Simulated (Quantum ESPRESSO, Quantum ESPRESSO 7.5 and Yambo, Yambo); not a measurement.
**Te2W (2H monolayer): G0W0 with Yambo, start to end**

How does a plane-wave GW calculation on Te2W (2H monolayer) run from the first input to the gap?

Calculated with Quantum ESPRESSO 7.5 and Yambo 5.3.0; PBE and many-body steps on it, plane waves.

## 1. Set-up

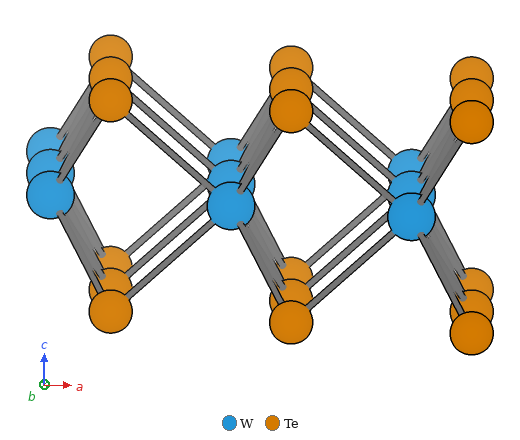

The cell as given, nearly edge on (tungsten blue, tellurium orange). 3×3×1 cells are drawn.

The cell holds 3 atoms: 1 W and 2 Te. Its edges and angles: a = 3.563 Å, b = 3.563 Å, c = 17.000 Å, α = 90.0°, β = 90.0°, γ = 120.0°. Vacuum lies along c.

The structure was relaxed with PBE. The runs that relaxed it are not among those shown. Spin-orbit coupling is left out unless a step names it.

## 2. Ground state

This step: Quantum ESPRESSO 7.5; DFT, PBE, plane waves, norm-conserving pseudopotentials.

The ground-state density comes first.

Input file pw.in:

```
&control
  calculation = 'scf'
  prefix = 'x'
  outdir = 'o'
  pseudo_dir = 'pseudo'
/
&system
  ibrav = 0
  nat = 3
  ntyp = 2
  ecutwfc = 88.0
  nbnd = 36
  force_symmorphic = .true.
/
&electrons
  conv_thr = 1e-10
  electron_maxstep = 80
  mixing_beta = 0.5
/
ATOMIC_SPECIES
  W 183.84 W.upf
  Te 127.6 Te.upf
CELL_PARAMETERS angstrom
  3.5631802656 0.0000000001 0.0000000000
  -1.7815901329 3.0858046283 0.0000000000
  0.0000000000 0.0000000000 17.0000000000
ATOMIC_POSITIONS crystal
  W 0.3333333333 0.6666666667 0.5000000000
  Te 0.6666666667 0.3333333333 0.6068177058
  Te 0.6666666667 0.3333333333 0.3931822942
K_POINTS automatic
  12 12 1 0 0 0
```

On the command line:

```bash
OMP_NUM_THREADS=1 mpirun -n 4 pw.x -nk 4 -in pw.in > pw.out
```

Log:

```text
Program PWSCF v.7.5 starts

     This program is part of the open-source Quantum ESPRESSO suite
     for quantum simulation of materials; please cite
         "P. Giannozzi et al., J. Phys.:Condens. Matter 21 395502 (2009);
         "P. Giannozzi et al., J. Phys.:Condens. Matter 29 465901 (2017);
         "P. Giannozzi et al., J. Chem. Phys. 152 154105 (2020);
     in publications or presentations arising from this work. More details at
     Message from routine setup:
     using ibrav=0 with symmetry is DISCOURAGED, use correct ibrav instead

     G-vector sticks info

     bravais-lattice index     =            0
     lattice parameter (alat)  =       6.7334  a.u.
     unit-cell volume          =    1261.3969 (a.u.)^3
     number of atoms/cell      =            3
     number of atomic types    =            2
     number of electrons       =        62.00
     number of Kohn-Sham states=           36
     kinetic-energy cutoff     =      88.0000  Ry
     charge density cutoff     =     352.0000  Ry
     scf convergence threshold =      1.0E-10
     mixing beta               =       0.5000
     number of iterations used =            8  plain     mixing
     Exchange-correlation= PBE
                           (   1   4   3   4   0   0   0)

     celldm(1)=   6.733435  celldm(2)=   0.000000  celldm(3)=   0.000000
     celldm(4)=   0.000000  celldm(5)=   0.000000  celldm(6)=   0.000000

     crystal axes: (cart. coord. in units of alat)
               a(1) = (   1.000000   0.000000   0.000000 )
               a(2) = (  -0.500000   0.866025   0.000000 )
               a(3) = (   0.000000   0.000000   4.771019 )

     reciprocal axes: (cart. coord. in units 2 pi/alat)
               b(1) = (  1.000000  0.577350 -0.000000 )
               b(2) = ( -0.000000  1.154701  0.000000 )
               b(3) = (  0.000000 -0.000000  0.209599 )
     Pseudo is Norm-conserving + core correction, Zval = 14.0
     Generated using ONCVPSP code by D. R. Hamann
     Using radial grid of 1396 points,  8 beta functions with:
     Pseudo is Norm-conserving + core correction, Zval = 24.0
     Generated using ONCVPSP code by D. R. Hamann
     Using radial grid of 1294 points,  8 beta functions with:
     W                14.00   183.84000     W ( 1.00)
     Te               24.00   127.60000     Te( 1.00)

     12 Sym. Ops. (no inversion) found

   Cartesian axes

     site n.     atom                  positions (alat units)
         1        W      tau(   1) = (  -0.0000000   0.5773503   2.3855094  )
         2        Te     tau(   2) = (   0.5000000   0.2886751   2.8951387  )
         3        Te     tau(   3) = (   0.5000000   0.2886751   1.8758801  )

     number of k points=    19
                       cart. coord. in units 2pi/alat
        k(    1) = (   0.0000000   0.0000000   0.0000000), wk =   0.0138889
        k(    2) = (  -0.0000000   0.0962250   0.0000000), wk =   0.0833333
        k(    3) = (  -0.0000000   0.1924501   0.0000000), wk =   0.0833333
        k(    4) = (  -0.0000000   0.2886751   0.0000000), wk =   0.0833333
        k(    5) = (  -0.0000000   0.3849002   0.0000000), wk =   0.0833333
        k(    6) = (  -0.0000000   0.4811252   0.0000000), wk =   0.0833333
        k(    7) = (   0.0000000  -0.5773503   0.0000000), wk =   0.0416667
        k(    8) = (   0.0833333   0.1443376   0.0000000), wk =   0.0833333
        k(    9) = (   0.0833333   0.2405626   0.0000000), wk =   0.1666667
        k(   10) = (   0.0833333   0.3367877   0.0000000), wk =   0.1666667
     [... 7 further rows ...]
        k(   18) = (   0.2500000   0.5292377   0.0000000), wk =   0.1666667
        k(   19) = (   0.3333333   0.5773503   0.0000000), wk =   0.0277778

     Dense  grid:   140513 G-vectors     FFT dimensions: (  45,  45, 192)

     Initial potential from superposition of free atoms

     starting charge      61.9991, renormalised to      62.0000
     Starting wfcs are   36 randomized atomic wfcs

     per-process dynamical memory:   148.2 Mb

     Self-consistent Calculation

     iteration #  1     ecut=    88.00 Ry     beta= 0.50

     Threshold (ethr) on eigenvalues was too large:
     Diagonalizing with lowered threshold

     total energy              =   -1273.64508470 Ry
     estimated scf accuracy    <       0.14897015 Ry

     iteration #  2     ecut=    88.00 Ry     beta= 0.50

     total energy              =   -1273.62018998 Ry
     estimated scf accuracy    <       0.67919467 Ry

     iteration #  3     ecut=    88.00 Ry     beta= 0.50

     total energy              =   -1273.70665451 Ry
     estimated scf accuracy    <       0.00792650 Ry

     iteration #  4     ecut=    88.00 Ry     beta= 0.50

     total energy              =   -1273.70774838 Ry
     estimated scf accuracy    <       0.00071125 Ry

     iteration #  5     ecut=    88.00 Ry     beta= 0.50

     total energy              =   -1273.70782798 Ry
     estimated scf accuracy    <       0.00005605 Ry

     iteration #  6     ecut=    88.00 Ry     beta= 0.50

     total energy              =   -1273.70784182 Ry
     estimated scf accuracy    <       0.00001327 Ry

     iteration #  7     ecut=    88.00 Ry     beta= 0.50

     total energy              =   -1273.70784188 Ry
     estimated scf accuracy    <       0.00000180 Ry

     iteration #  8     ecut=    88.00 Ry     beta= 0.50

     total energy              =   -1273.70784274 Ry
     estimated scf accuracy    <       0.00000122 Ry

     iteration #  9     ecut=    88.00 Ry     beta= 0.50

     total energy              =   -1273.70784271 Ry
     estimated scf accuracy    <       0.00000023 Ry

     iteration # 10     ecut=    88.00 Ry     beta= 0.50

     total energy              =   -1273.70784278 Ry
     estimated scf accuracy    <          8.0E-09 Ry

     iteration # 11     ecut=    88.00 Ry     beta= 0.50

     total energy              =   -1273.70784278 Ry
     estimated scf accuracy    <          3.4E-09 Ry

     iteration # 12     ecut=    88.00 Ry     beta= 0.50

     End of self-consistent calculation

          k = 0.0000 0.0000 0.0000 ( 17489 PWs)   bands (ev):

  -156.3915-156.3915-106.4379-106.4379-106.4379-106.4379-106.3765-106.3764
   -71.1047 -35.2972 -35.2812 -35.2812 -33.7289 -33.7289 -33.7190 -33.7190
   -33.6732 -33.6732 -33.6637 -33.6623 -33.6623 -33.6554 -10.0617  -8.9131
    -2.6471   0.9335   1.0931   1.0931   1.9904   1.9904   2.3958   5.9124
     5.9124   6.1724   6.1724   6.7373

          k =-0.0000 0.0962 0.0000 ( 17521 PWs)   bands (ev):

  -156.3915-156.3915-106.4379-106.4379-106.4379-106.4379-106.3765-106.3764
   -71.1045 -35.2982 -35.2866 -35.2829 -33.7280 -33.7278 -33.7198 -33.7186
   -33.6736 -33.6723 -33.6649 -33.6617 -33.6613 -33.6546  -9.9629  -8.8489
    -2.5328   0.7856   0.8274   1.1736   1.8467   1.9988   2.3847   5.5687
     5.6073   5.9779   6.0294   6.9699

          k =-0.0000 0.1925 0.0000 ( 17517 PWs)   bands (ev):

  -156.3915-156.3915-106.4380-106.4380-106.4379-106.4379-106.3765-106.3764
   -71.1040 -35.3014 -35.3010 -35.2875 -33.7250 -33.7248 -33.7213 -33.7164
   -33.6737 -33.6693 -33.6678 -33.6604 -33.6586 -33.6529  -9.6759  -8.6631
    -2.2080   0.1391   0.4065   1.3993   1.5009   1.8387   2.2872   4.8484
     5.1751   5.5380   6.2869   7.2932

          k =-0.0000 0.2887 0.0000 ( 17561 PWs)   bands (ev):

     [... further k-points ...]

     highest occupied, lowest unoccupied level (ev):     2.9039    3.9555

!    total energy              =   -1273.70784278 Ry
     estimated scf accuracy    <          1.9E-11 Ry

     The total energy is the sum of the following terms:
     one-electron contribution =   -3679.23484253 Ry
     hartree contribution      =    1800.70479078 Ry
     xc contribution           =    -177.81942050 Ry
     ewald contribution        =     782.64162947 Ry

     convergence has been achieved in  12 iterations

     XML data file, charge density, pseudopotentials, collected wavefunctions

=------------------------------------------------------------------------------=
   JOB DONE.
=------------------------------------------------------------------------------=
```

Elapsed: 1.9 min, on 4 MPI ranks of Intel Xeon Platinum 8259CL at 2.50GHz (Skylake/Cascade Lake), shared host; peak memory 0.93 GiB.

Numbers from this step:

| Item | Value |
| --- | --- |
| total energy | -17329.6780 eV |
| gap | 1.052 eV |
| k of the valence top | 0.3333, 0.3333, 0 |
| k of the conduction bottom | 0.3333, 0.3333, 0 |
| least direct gap | 1.052 eV |

The gap is direct, at (0.333, 0.333, 0.000).

## 3. Bands along the symmetry lines

The cheap functional maps the bands first; the places of the edges decide which points the dearer methods must see.

Input file pw.in:

```
&control
  calculation = 'bands'
  prefix = 'x'
  outdir = 'o'
  pseudo_dir = 'pseudo'
/
&system
  ibrav = 0
  nat = 3
  ntyp = 2
  ecutwfc = 88.0
  nbnd = 37
  force_symmorphic = .true.
/
&electrons
  conv_thr = 1e-9
  electron_maxstep = 80
  diago_full_acc = .true.
  diago_thr_init = 5e-6
/
ATOMIC_SPECIES
  W 183.84 W.upf
  Te 127.6 Te.upf
CELL_PARAMETERS angstrom
  3.5631802656 0.0000000001 0.0000000000
  -1.7815901329 3.0858046283 0.0000000000
  0.0000000000 0.0000000000 17.0000000000
ATOMIC_POSITIONS crystal
  W 0.3333333333 0.6666666667 0.5000000000
  Te 0.6666666667 0.3333333333 0.6068177058
  Te 0.6666666667 0.3333333333 0.3931822942
K_POINTS crystal
  25
  0.00000000 0.00000000 0.00000000 1
  0.06250000 0.00000000 0.00000000 1
  0.12500000 0.00000000 0.00000000 1
  0.18750000 0.00000000 0.00000000 1
  0.25000000 0.00000000 0.00000000 1
  0.31250000 0.00000000 0.00000000 1
  0.37500000 0.00000000 0.00000000 1
  0.43750000 0.00000000 0.00000000 1
  0.50000000 0.00000000 0.00000000 1
  0.47916667 0.04166667 0.00000000 1
  0.45833333 0.08333333 0.00000000 1
  0.43750000 0.12500000 0.00000000 1
  0.41666666 0.16666666 0.00000000 1
  0.39583333 0.20833333 0.00000000 1
  0.37500000 0.25000000 0.00000000 1
  0.35416666 0.29166666 0.00000000 1
  0.33333333 0.33333333 0.00000000 1
  0.29166666 0.29166666 0.00000000 1
  0.25000000 0.25000000 0.00000000 1
  0.20833333 0.20833333 0.00000000 1
  0.16666666 0.16666666 0.00000000 1
  0.12500000 0.12500000 0.00000000 1
  0.08333333 0.08333333 0.00000000 1
  0.04166667 0.04166667 0.00000000 1
  0.00000000 0.00000000 0.00000000 1
```

Log:

```text
[banner, memory and clock lines left out]
Program PWSCF v.7.5 starts

     Atomic positions and unit cell read from directory:
     o/x.save/

     Message from routine setup:
     using ibrav=0 with symmetry is DISCOURAGED, use correct ibrav instead

     G-vector sticks info

     bravais-lattice index     =            0
     lattice parameter (alat)  =       6.7334  a.u.
     unit-cell volume          =    1261.3969 (a.u.)^3
     number of atoms/cell      =            3
     number of atomic types    =            2
     number of electrons       =        62.00
     number of Kohn-Sham states=           37
     kinetic-energy cutoff     =      88.0000  Ry
     charge density cutoff     =     352.0000  Ry
     Exchange-correlation= PBE
                           (   1   4   3   4   0   0   0)

     celldm(1)=   6.733435  celldm(2)=   0.000000  celldm(3)=   0.000000
     celldm(4)=   0.000000  celldm(5)=   0.000000  celldm(6)=   0.000000

     crystal axes: (cart. coord. in units of alat)
               a(1) = (   1.000000   0.000000   0.000000 )
               a(2) = (  -0.500000   0.866025   0.000000 )
               a(3) = (   0.000000   0.000000   4.771019 )

     reciprocal axes: (cart. coord. in units 2 pi/alat)
               b(1) = (  1.000000  0.577350 -0.000000 )
               b(2) = ( -0.000000  1.154701  0.000000 )
               b(3) = (  0.000000 -0.000000  0.209599 )
     Pseudo is Norm-conserving + core correction, Zval = 14.0
     Generated using ONCVPSP code by D. R. Hamann
     Using radial grid of 1396 points,  8 beta functions with:
     Pseudo is Norm-conserving + core correction, Zval = 24.0
     Generated using ONCVPSP code by D. R. Hamann
     Using radial grid of 1294 points,  8 beta functions with:
     W                14.00   183.84000     W ( 1.00)
     Te               24.00   127.60000     Te( 1.00)

     12 Sym. Ops. (no inversion) found

   Cartesian axes

     site n.     atom                  positions (alat units)
         1        W      tau(   1) = (  -0.0000000   0.5773503   2.3855094  )
         2        Te     tau(   2) = (   0.5000000   0.2886751   2.8951387  )
         3        Te     tau(   3) = (   0.5000000   0.2886751   1.8758801  )

     number of k points=    25
                       cart. coord. in units 2pi/alat
        k(    1) = (   0.0000000   0.0000000   0.0000000), wk =   0.0800000
        k(    2) = (   0.0625000   0.0360844   0.0000000), wk =   0.0800000
        k(    3) = (   0.1250000   0.0721688   0.0000000), wk =   0.0800000
[...]
[... 13 further rows ...]
        k(   24) = (   0.0416667   0.0721688   0.0000000), wk =   0.0800000
        k(   25) = (   0.0000000   0.0000000   0.0000000), wk =   0.0800000

     Dense  grid:   140513 G-vectors     FFT dimensions: (  45,  45, 192)

     The potential is recalculated from file :
     o/x.save/charge-density

     Starting wfcs are   36 randomized atomic wfcs +    1 random wfcs

     Band Structure Calculation

     End of band structure calculation

          k = 0.0000 0.0000 0.0000 ( 17489 PWs)   bands (ev):

  -156.3915-156.3915-106.4379-106.4379-106.4379-106.4379-106.3765-106.3764
   -71.1047 -35.2972 -35.2812 -35.2812 -33.7289 -33.7289 -33.7190 -33.7190
   -33.6732 -33.6732 -33.6637 -33.6623 -33.6623 -33.6554 -10.0617  -8.9131
    -2.6471   0.9335   1.0931   1.0931   1.9904   1.9904   2.3958   5.9124
     5.9124   6.1724   6.1724   6.7373   7.3543

          k = 0.0625 0.0361 0.0000 ( 17517 PWs)   bands (ev):

  -156.3915-156.3915-106.4379-106.4379-106.4379-106.4379-106.3765-106.3764
[...]
5.8064   5.9806   6.0592   6.8974   7.4234

          k = 0.1250 0.0722 0.0000 ( 17521 PWs)   bands (ev):

  -156.3915-156.3915-106.4380-106.4380-106.4379-106.4379-106.3765-106.3764
[...]
5.3226   5.7728   6.1512   7.1218   7.6194

[...]
k = 0.0417 0.0722 0.0000 ( 17518 PWs)   bands (ev):

  -156.3915-156.3915-106.4379-106.4379-106.4379-106.4379-106.3765-106.3764
[...]
5.7207   6.0028   6.0158   6.9324   7.4460

          k = 0.0000 0.0000 0.0000 ( 17489 PWs)   bands (ev):

  -156.3915-156.3915-106.4379-106.4379-106.4379-106.4379-106.3765-106.3764
[...]
-33.6732 -33.6732 -33.6637 -33.6623 -33.6623 -33.6554 -10.0617  -8.9131
    -2.6471   0.9335   1.0931   1.0931   1.9904   1.9904   2.3958   5.9124
     5.9124   6.1724   6.1724   6.7373   7.3543

     XML data file, pseudopotentials, collected wavefunctions
```

Run time: 32 s. Hardware: 4 MPI ranks; peak memory 0.67 GiB; 2.1 min of CPU time.

This step gave:

* gap: 1.052 eV
* k of the valence top: 0.3333, 0.3333, 0
* k of the conduction bottom: 0.3333, 0.3333, 0
* least direct gap: 1.052 eV

The gap is 1.052 eV, as in the run before at this level.

The electronic bands at the labelled points (eV, zero at the top of the highest filled band):

| point | band 28 | band 29 | band 30 | band 31 | band 32 | band 33 | band 34 | band 35 |
| --- | --- | --- | --- | --- | --- | --- | --- | --- |
| Γ | -1.81 | -0.91 | -0.91 | -0.51 | 3.01 | 3.01 | 3.27 | 3.27 |
| M | -2.44 | -1.81 | -0.97 | -0.56 | 1.70 | 2.02 | 2.88 | 3.39 |
| K | -3.20 | -3.17 | -1.89 | 0.00 | 1.05 | 2.07 | 2.79 | 4.20 |
| Γ | -1.81 | -0.91 | -0.91 | -0.51 | 3.01 | 3.01 | 3.27 | 3.27 |

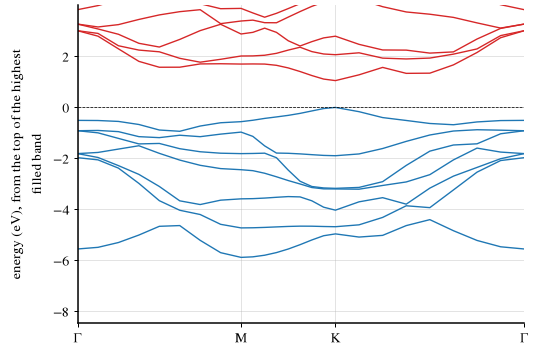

Electronic bands along the path; lines of filled and empty bands in two colours.

[end of part 1 of 3]

[Paths, hosts, dates, memory and timing lines, banners, echoed tables and standing remarks are left out of the program output.]

[Logs are printed without paths, hosts, clocks, repeated set-up lines and the standing remarks that a program may print on its own settings, such as how far it seeks lower states.]

[Runs of the session that timed out or met a known fault of the program may be left out.]

[Hosts, paths, dates, database ids (printed as entryN), source tags and the programs' standing remarks are cut or masked in the printed files.]
